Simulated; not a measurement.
# Chromium, hcp: HSE06 after PBE

How do the levels change when part of the exchange is made exact, and what does it cost? Spin polarisation is left out. The geometry was relaxed under PBE beforehand and is kept. Exact exchange is dear, so the k-mesh is coarse, and PBE is run on the same mesh for comparison.

Computed with the unnamed code (DFT, plane waves (420 eV) with PBE-made PAW files, scalar-relativistic; functionals as named at each step, unless a step says otherwise).

### Step 1. The starting structure

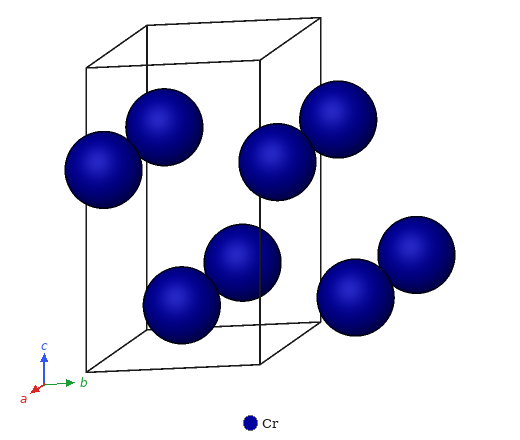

The structure, seen slightly off an axis (chromium blue). 2×2×1 cells are drawn. Any atoms on the faces are drawn again on the opposite ones.

As a file:

```
CELL_PARAMETERS angstrom
2.48953 0.00000 0.00000
-1.24477 2.15600 0.00000
0.00000 0.00000 4.44504
ATOMIC_POSITIONS crystal
Cr 0.33333 0.66667 0.25000
Cr 0.66667 0.33333 0.75000
```

### Step 2. PBE, coarse mesh

The run with PBE.

input.yaml reads:

```yaml
crystal:
  lattice:
    - [2.4895330373, 0.0, 0.0]
    - [-1.2447665186, 2.1559988538, 0.0]
    - [0.0, 0.0, 4.4450365207]
  atoms:
    - { symbol: Cr, position: [0.3333333333, 0.6666666667, 0.25] }
    - { symbol: Cr, position: [0.6666666667, 0.3333333333, 0.75] }
hamiltonian:
  xc: pbe
  pseudopotentials:
    kind: paw
    paw:
      Cr: "pseudopotentials/Cr.paw"
basis:
  ecutwfc: 420
  fft_grid_basis: typed
kpoints:
  mp_grid: { grid: [7, 7, 4], shift: [0, 0, 0] }
magnetization:
  spin_polarized: false
scf:
  occupations: { method: fermi_dirac, width: 0.1 }
```

Launch:

```bash
dft run input.yaml --threads 4 --pin off --max-ram 8192MiB --backend cpu --events-out ev --progress --plain --runs-dir out
```

Standard output:

```text
Warning: RAYON_NUM_THREADS=4 ignored (pool sized by the plan → 4); use --threads N
Engine: dft, x86_64-unknown-linux-gnu
Pseudopotentials: kind: paw
Pseudopotential: Cr, paw, valence charge 14, recommended cutoff 420 eV (normal), <dir>
Functional definition: PBE
  parameter kappa = 0.804
  parameter beta = 0.06672455060314922
  exchange = pbe_x(kappa = kappa, mu = beta*pi^2/3)
  correlation = pbe_c(beta = beta)
Crystal: 2 atoms, lattice volume = 23.858 Å³
Basis set: ecut = 420 eV, 477 PW (Γ)
Bands: 18, of which v1, the nominal top of the filled ones, is band 14 counted from 1 (13 counted from 0)
Symmetry: 24 space group operations
Space group: P63/mmc (ITA 194), of the structure as read, at distance tolerance 2.9e-5 Å
k-points: 24 of 196
Non-local potential: Cr, projectors of the file, l = 0: 3, l = 1: 2, l = 2: 3, l = 3: 1
PAW form: soft (Blöchl's): semilocal exchange-correlation on the pseudo side does not see the compensation charge
PAW one-centre angular grid: Cr, 590 points (default); XC on 64 Gauss nodes
Initial density: superposition of atomic densities (neutral atoms: chi_scale 0, normalization atom), corrected by the library's trained network
Initial wavefunctions: pseudopotential atomic-orbital guess
Functional: x = pbe(κ = 0.804, μ = 0.2195149727645171), c = pbe(β = 0.06672455060314922)
SCF iter   1: F=—  HF=-6754.716566 eV  |F-HF|=—  |Δ(HF+E_count)|=         —  Δρ=7.47e-3  dr2=1.05e-2  ethr=1.77e-3  ⟨swp⟩=3.7  Hψ=1539  notcnv=0
preconditioner: auto → none  [metal: Δε(μ)=0.091 eV  Ē_g=3.434 eV  σ=0.100 eV  W_gap=0.22  n_scr=2 (ndim 8)  ℏωp=26.3 eV  f_vac=0.000  D(μ)=3.39/eV (n_scr^D=42)  sad-step TF]
SCF iter   2: F=—  HF=-6754.714778 eV  |F-HF|=—  |Δ(HF+E_count)|=   1.79e-3  Δρ=2.95e-3  dr2=1.71e-3  ethr=3.74e-5  ⟨swp⟩=2.0  Hψ=723  notcnv=0
SCF iter   3: F=—  HF=-6754.714522 eV  |F-HF|=—  |Δ(HF+E_count)|=   2.56e-4  Δρ=7.51e-4  dr2=9.43e-5  ethr=6.12e-6  ⟨swp⟩=1.9  Hψ=520  notcnv=0
SCF iter   4: F=—  HF=-6754.714526 eV  |F-HF|=—  |Δ(HF+E_count)|=   4.63e-6  Δρ=1.30e-4  dr2=2.14e-6  ethr=3.37e-7  ⟨swp⟩=2.1  Hψ=577  notcnv=0
SCF iter   5: F=—  HF=-6754.714528 eV  |F-HF|=—  |Δ(HF+E_count)|=   1.52e-6  Δρ=6.34e-5  dr2=6.25e-7  ethr=7.63e-9  ⟨swp⟩=2.0  Hψ=578  notcnv=0
SCF iter   6: F=-6754.714528 eV  HF=-6754.714528 eV  |F-HF|=1.65e-8  |Δ(HF+E_count)|=   1.02e-7  Δρ=1.20e-5  dr2=2.33e-8  ethr=3.57e-10  ⟨swp⟩=1.0  Hψ=1248  notcnv=0
SCF 1 converged in 6 iterations: F = -6754.714528 eV  dr2 = 2.33e-8
SCF converged after 6 iterations
Free energy (F): -6754.714528 eV
Harris-Foulkes:  -6754.714528 eV  (|F-HF|=1.65e-8)
Internal energy: -6754.603670 eV  (E = F + TS)
E sigma→0 (E₀):  -6754.659099 eV
Entropy (-TS):   -0.110858 eV (-55.429 meV/atom)
Fermi energy:    18.538131 eV
--- Per-component energies (eV) ---
  E_band       = -304.333598
  E_kinetic    = 686.655008
  E_local      = -2419.688380  (includes V_loc(G=0)·N_el)
  E_nonlocal   = 158.134894
  E_hartree    = 1053.503380
  E_xc         = -279.837139
  E_vxc        = -357.019184  (∫ρ·V_xc dr)
  E_paw        = -2390.184148  (= ΣΔE_a)
  E_vpaw       = -479.414622  (= ΣTr[D̂ρ^β])
  E_aug_tail   = 0.000752  (compensation charges beyond the density's cutoff)
  E_ewald      = -3563.188038
  E_smearing   = -0.110858  (= −TS)
  E_closure    = 0.000000  (closes the sum)
  Σ components = -6754.714528   (vs F -6754.714528, Δ=0.00e0)
```

Run time: 0.2 s. Hardware: 4 threads of Intel Xeon 6975P-C (Granite Rapids), shared host; peak memory 0.32 GiB.

### Step 3. HSE06 on the coarse mesh

The run with HSE06.

Edit input.yaml of step 2 so:

```diff
@@ -9,3 +9,3 @@
 hamiltonian:
-  xc: pbe
+  xc: hse06
   pseudopotentials:
@@ -23 +23,6 @@
   occupations: { method: fermi_dirac, width: 0.1 }
+output:
+  write_density: true
+  write_potential: true
+  elf: true
+  volumetric_format: npy
```

Launch:

```bash
dft run input.yaml --threads 4 --pin off --max-ram 8192MiB --backend cpu --events-out ev --progress --plain --runs-dir out
```

Standard output:

```text
Warning: RAYON_NUM_THREADS=4 ignored (pool sized by the plan → 4); use --threads N
[... 3 set-up lines as earlier in the session ...]
Functional definition: HSE06
  parameter a = 0.25
  parameter omega = 0.11/bohr
  exchange = pbe_x - a*pbe_x_sr(omega) + a*exact_x_sr(omega)
  correlation = pbe_c
Crystal: 2 atoms, lattice volume = 23.858 Å³
Basis set: ecut = 420 eV, 477 PW (Γ)
Bands: 18, of which v1, the nominal top of the filled ones, is band 14 counted from 1 (13 counted from 0)
[... 2 set-up lines as earlier in the session ...]
k-points: 24 of 196
[... 2 set-up lines as earlier in the session ...]
PAW frozen core: Cr, regenerated for the run's functional, and the local potential with it (the file was generated under x = pbe(κ = 0.804, μ = 0.2195149727645171), c = pbe(β = 0.06672455060314922))
[... 3 set-up lines as earlier in the session ...]
Functional: x = pbe(κ = 0.804, μ = 0.2195149727645171), c = pbe(β = 0.06672455060314922), warm-up for x = pbe(κ = 0.804, μ = 0.2195149727645171) + 0.25 (exact − pbe) at short range (hse, ω = 0.20786987370883472 Å⁻¹), c = pbe(β = 0.06672455060314922); HSE06 as pw.x's `hse` composes it (authors' and Libxc's form: `xc: wpbeh`)
SCF iter   1: F=—  HF=-6754.716162 eV  |F-HF|=—  |Δ(HF+E_count)|=         —  Δρ=7.32e-3  dr2=1.04e-2  ethr=1.77e-3  ⟨swp⟩=4.8  Hψ=1678  notcnv=0
preconditioner: auto → none  [metal: Δε(μ)=0.092 eV  Ē_g=3.441 eV  σ=0.100 eV  W_gap=0.22  n_scr=2 (ndim 8)  ℏωp=26.3 eV  f_vac=0.000  D(μ)=3.37/eV (n_scr^D=42)  sad-step TF]
SCF iter   2: F=—  HF=-6754.714608 eV  |F-HF|=—  |Δ(HF+E_count)|=   1.55e-3  Δρ=3.23e-3  dr2=2.14e-3  ethr=3.71e-5  ⟨swp⟩=3.0  Hψ=946  notcnv=0
iter 3 solved again at ethr=1.59e-7 eV; its pass at ethr=7.64e-6 eV (dr2=4.45e-5 eV) is discarded
SCF iter   3: F=—  HF=-6754.716831 eV  |F-HF|=—  |Δ(HF+E_count)|=   2.22e-3  Δρ=6.79e-4  dr2=6.04e-5  ethr=1.59e-7  ⟨swp⟩=3.8  Hψ=1888  notcnv=0
eigensolver tolerance schedule calibrated: the retry pair's looser diagonalisation under-reported the residual by θ = 0.26 (0.16/decade); ethr = c·dr2/N_el runs at the constant in force after the calibration composes with the one it found (an armed cap, an earlier calibration), c = 4.1e-2
SCF iter   4: F=—  HF=-6754.716842 eV  |F-HF|=—  |Δ(HF+E_count)|=   1.02e-5  Δρ=2.14e-4  dr2=4.63e-6  ethr=8.77e-8  ⟨swp⟩=4.2  Hψ=1224  notcnv=0
SCF iter   5: F=—  HF=-6754.716845 eV  |F-HF|=—  |Δ(HF+E_count)|=   2.90e-6  Δρ=7.30e-5  dr2=6.14e-7  ethr=6.73e-9  ⟨swp⟩=4.0  Hψ=1075  notcnv=0
SCF iter   6: F=—  HF=-6754.716845 eV  |F-HF|=—  |Δ(HF+E_count)|=   2.92e-7  Δρ=2.70e-6  dr2=6.38e-10  ethr=8.93e-10  ⟨swp⟩=3.8  Hψ=1073  notcnv=0
SCF iter   7: F=-6754.716845 eV  HF=-6754.716845 eV  |F-HF|=1.98e-10  |Δ(HF+E_count)|=   1.53e-9  Δρ=1.37e-6  dr2=3.51e-10  ethr=1.00e-12  ⟨swp⟩=5.2  Hψ=1556  notcnv=0
SCF 1 converged in 7 iterations: F = -6754.716845 eV  dr2 = 3.51e-10
Initial density: handed on by an earlier stage of this run
Initial wavefunctions: those handed on with the density
Functional: x = pbe(κ = 0.804, μ = 0.2195149727645171) + 0.25 (exact − pbe) at short range (hse, ω = 0.20786987370883472 Å⁻¹), c = pbe(β = 0.06672455060314922); HSE06 as pw.x's `hse` composes it (authors' and Libxc's form: `xc: wpbeh`)
Exchange kernel: α = 0.2500, screened, ω = 0.2079 Å⁻¹, Wigner–Seitz truncation, v(0) = 1039.6134 eV·Å³, q-mesh 7×7×4, nearest image of the exchange supercell L = 17.43 Å, pair-density grid 12×12×20, without the augmentation charges, whose exchange is taken in its separable form by FFT convolution over the k-point mesh (sized by the pseudopotential files, 15×15×30 at the most), smooth part of the exact exchange by density-matrix convolution
Frozen-core exchange: fock
iter 1 solved again at ethr=1.98e-4 eV; its pass at ethr=1.00e-1 eV (dr2=1.36e-1 eV) is discarded
SCF iter   1: F=—  HF=-6750.150717 eV  |F-HF|=—  |Δ(HF+E_count)|=         —  Δρ=3.93e-2  dr2=2.84e-1  ethr=1.98e-4  ⟨swp⟩=4.2  Hψ=2138  notcnv=0
eigensolver tolerance schedule calibrated: the retry pair's looser diagonalisation under-reported the residual by θ = 0.47 (0.17/decade); ethr = c·dr2/N_el runs at the constant in force after the calibration composes with the one it found (an armed cap, an earlier calibration), c = 3.3e-2
preconditioner: auto → none  [metal: Δε(μ)=0.062 eV  Ē_g=4.592 eV  σ=0.100 eV  W_gap=0.15  n_scr=2 (ndim 8)  ℏωp=26.3 eV  f_vac=0.000  D(μ)=1.81/eV (n_scr^D=22)]
SCF iter   2: F=—  HF=-6750.063689 eV  |F-HF|=—  |Δ(HF+E_count)|=   8.70e-2  Δρ=1.84e-2  dr2=7.31e-2  ethr=1.98e-4  ⟨swp⟩=4.0  Hψ=1460  notcnv=0
SCF iter   3: F=—  HF=-6750.047488 eV  |F-HF|=—  |Δ(HF+E_count)|=   1.62e-2  Δρ=4.64e-3  dr2=3.02e-2  ethr=5.54e-5  ⟨swp⟩=4.0  Hψ=1412  notcnv=0
SCF iter   4: F=—  HF=-6750.046971 eV  |F-HF|=—  |Δ(HF+E_count)|=   5.17e-4  Δρ=2.75e-4  dr2=2.81e-2  ethr=1.16e-6  ⟨swp⟩=2.6  Hψ=826  notcnv=0
SCF iter   5: F=—  HF=-6750.125533 eV  |F-HF|=—  |Δ(HF+E_count)|=   7.86e-2  Δρ=5.69e-3  dr2=1.61e-2  ethr=7.67e-9  ⟨swp⟩=6.1  Hψ=1992  notcnv=0
SCF iter   6: F=—  HF=-6750.148190 eV  |F-HF|=—  |Δ(HF+E_count)|=   2.27e-2  Δρ=3.58e-3  dr2=6.44e-3  ethr=7.67e-9  ⟨swp⟩=5.9  Hψ=1973  notcnv=0
SCF iter   7: F=—  HF=-6750.166870 eV  |F-HF|=—  |Δ(HF+E_count)|=   1.87e-2  Δρ=1.95e-3  dr2=8.98e-4  ethr=7.67e-9  ⟨swp⟩=6.3  Hψ=2094  notcnv=0
SCF iter   8: F=-6750.167328 eV  HF=-6750.167397 eV  |F-HF|=6.97e-5  |Δ(HF+E_count)|=   5.28e-4  Δρ=6.69e-4  dr2=9.68e-5  ethr=7.67e-9  ⟨swp⟩=5.5  Hψ=1851  notcnv=0
SCF 2 stopped early in 8 iterations: F = -6750.167328 eV  dr2 = 9.68e-5
hybrid outer 1: dexx = +2.498e-1 eV, tail = 8.07e-4 eV
Exchange kernel: α = 0.2500, screened, ω = 0.2079 Å⁻¹, Wigner–Seitz truncation, v(0) = 1039.6134 eV·Å³, q-mesh 7×7×4, nearest image of the exchange supercell L = 17.43 Å, pair-density grid 12×12×20, without the augmentation charges, whose exchange is taken in its separable form by FFT convolution over the k-point mesh (sized by the pseudopotential files, 15×15×30 at the most), smooth part of the exact exchange by density-matrix convolution
Frozen-core exchange: fock
SCF iter   1: F=—  HF=-6750.165550 eV  |F-HF|=—  |Δ(HF+E_count)|=         —  Δρ=4.60e-4  dr2=3.03e-5  ethr=1.44e-5  ⟨swp⟩=3.5  Hψ=1003  notcnv=0
preconditioner: auto → none  [metal: Δε(μ)=0.050 eV  Ē_g=4.528 eV  σ=0.100 eV  W_gap=0.12  n_scr=2 (ndim 8)  ℏωp=26.3 eV  f_vac=0.000  D(μ)=1.74/eV (n_scr^D=22)]
iter 2 solved again at ethr=8.91e-9 eV; its pass at ethr=9.75e-8 eV (dr2=2.49e-6 eV) is discarded
SCF iter   2: F=—  HF=-6750.165575 eV  |F-HF|=—  |Δ(HF+E_count)|=   2.52e-5  Δρ=1.58e-4  dr2=2.98e-6  ethr=8.91e-9  ⟨swp⟩=2.3  Hψ=2031  notcnv=0
SCF iter   3: F=—  HF=-6750.165580 eV  |F-HF|=—  |Δ(HF+E_count)|=   5.36e-6  Δρ=6.92e-5  dr2=6.84e-7  ethr=8.91e-9  ⟨swp⟩=4.2  Hψ=994  notcnv=0
SCF iter   4: F=—  HF=-6750.165581 eV  |F-HF|=—  |Δ(HF+E_count)|=   5.84e-7  Δρ=2.80e-5  dr2=1.40e-7  ethr=1.80e-9  ⟨swp⟩=4.3  Hψ=1331  notcnv=0
SCF iter   5: F=-6750.165581 eV  HF=-6750.165581 eV  |F-HF|=6.56e-8  |Δ(HF+E_count)|=   2.57e-7  Δρ=2.11e-5  dr2=7.75e-8  ethr=3.34e-10  ⟨swp⟩=4.6  Hψ=1343  notcnv=0
SCF 3 converged in 5 iterations: F = -6750.165581 eV  dr2 = 7.75e-8
hybrid outer 2: dexx = +5.013e-5 eV, tail = 8.07e-7 eV, Δε = 1.39e-2 eV (about 6.92e-4 eV left of the loop's levels)
hybrid SCF converged: 2 outer / 13 inner (+7 warm-up), last move |dexx| = 5.01e-5 eV, tail = 8.07e-7 eV
Stability not checked: this state was not tested for a lower state beside it, because the functional holds exact exchange (a hybrid, or Hartree-Fock), whose exchange loop this test does not read (fock_operator; see scf.lower_state_search)
Free energy (F): -6750.165584 eV
Frozen-core exchange: fock
Harris-Foulkes:  -6750.165584 eV  (|F-HF|=6.56e-8)
Internal energy: -6750.110697 eV  (E = F + TS)
E sigma→0 (E₀):  -6750.138141 eV
Entropy (-TS):   -0.054887 eV (-27.444 meV/atom)
Fermi energy:    18.490423 eV
--- Per-component energies (eV) ---
  E_band       = -381.788650
  E_kinetic    = 686.617662
  E_local      = -2403.058581  (includes V_loc(G=0)·N_el)
  E_nonlocal   = 153.743322
  E_hartree    = 1041.658524
  E_xc         = -224.073443
  E_vxc        = -283.478908  (∫ρ·V_xc dr)
  E_exx        = -107.432856  (= α·E_x^exact, valence–valence)
  E_paw        = -2333.995582  (= ΣΔE_a)
  E_vpaw       = -404.050170  (= ΣTr[D̂ρ^β])
  E_aug_tail   = 0.000750  (compensation charges beyond the density's cutoff)
  E_ewald      = -3563.188038
  E_core_change = -0.382456  (= ΣΔE_core)
  E_smearing   = -0.054887  (= −TS)
  E_closure    = -0.000000  (closes the sum)
  Σ components = -6750.165584   (vs F -6750.165584, Δ=0.00e0)
--- Band table (eV; the first three rows and the last of 24) ---
  k-point 0: bands = ["-58.5913", "-58.4596", "-28.6434", "-27.8700", "-27.6462", "-27.6462", "-27.5873", "-27.5873", "9.5994", "13.1378", "16.2215", "17.6657", "17.7780", "17.7780", "18.2439", "18.2439", "20.5076"]
  k-point 1: bands = ["-58.5722", "-58.4790", "-28.5333", "-27.9867", "-27.6375", "-27.6375", "-27.5958", "-27.5958", "10.2063", "12.9230", "16.0439", "16.6090", "17.7736", "17.7736", "18.1110", "18.1110", "20.7637"]
  k-point 2: bands = ["-58.5258", "-58.5258", "-28.2633", "-28.2633", "-27.6165", "-27.6165", "-27.6165", "-27.6165", "11.7195", "11.7195", "15.8351", "15.8351", "17.8775", "17.8775", "17.8775", "17.8775", "21.2591"]
  k-point 23: bands = ["-58.3367", "-58.3367", "-28.4368", "-28.4368", "-28.1703", "-28.1703", "-27.9532", "-27.9532", "15.0982", "15.0982", "16.1077", "16.1077", "16.8158", "16.8158", "19.2875", "19.2875", "21.0845"]
  guard bands above this table: 1 of the run's 18 bands, where the rule asks 2: the bands that hold charge and the lowest empty level above them stay in the table. The solve was not asked for them (output.publish_guard_bands: true or output.eigenvalues: true publishes all)
```

Run time: 3.2 s. Hardware: 4 threads of Intel Xeon 6975P-C (Granite Rapids), shared host; peak memory 0.82 GiB.

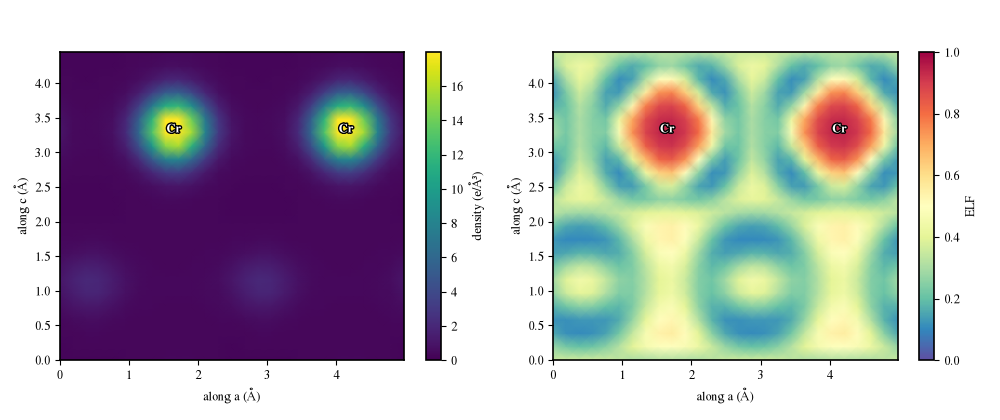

Density (left) and ELF (right) in the ac plane at y = 0.333 (fractional), which holds Cr. Only atoms in the plane are labelled; the density scale stops at 17.99 e/Å³. Both are smooth PAW fields of the valence electrons: close to the nuclei they are not physical.

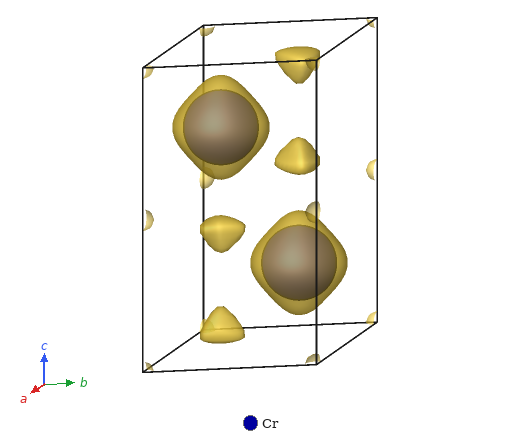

Surface of ELF = 0.50, a little under the main maxima, drawn in one cell.

Outside the cores ELF peaks at 0.56 between the atoms, 1.5 Å from Cr.

### Step 4. The functionals compared

```tsv
functional	gap on the mesh	Fermi energy (eV)	SCF cycles	exchange loops	CPU time
PBE	none (levels filled in part)	18.538	6	-	0.4 s
HSE06	none (levels filled in part)	18.490	20	2	8.8 s
```

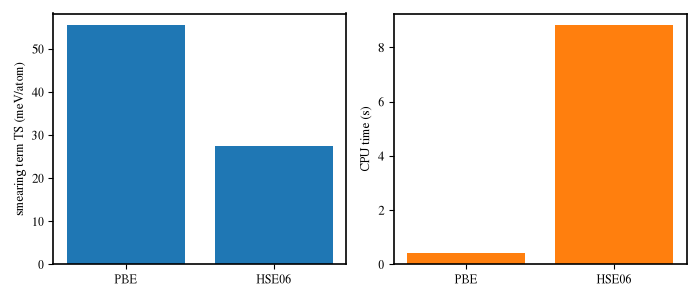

Smearing term and CPU time by functional.

### Step 5. Summary of results

| quantity | value |
| --- | --- |
| PBE: gap | none (levels filled in part) |
| HSE06: gap | none (levels filled in part) |
| HSE06: SCF cycles, exchange loops | 20, 2 |
| HSE06: CPU time over that of PBE | 22 |

Neither PBE nor HSE06 shows a clean gap on this mesh. The hybrid took 22 times as much CPU time as PBE on the same settings. HSE06 needed 2 outer loops of the exchange operator. Absolute energies differ from functional to functional, by eV per atom at times, and say nothing by themselves.
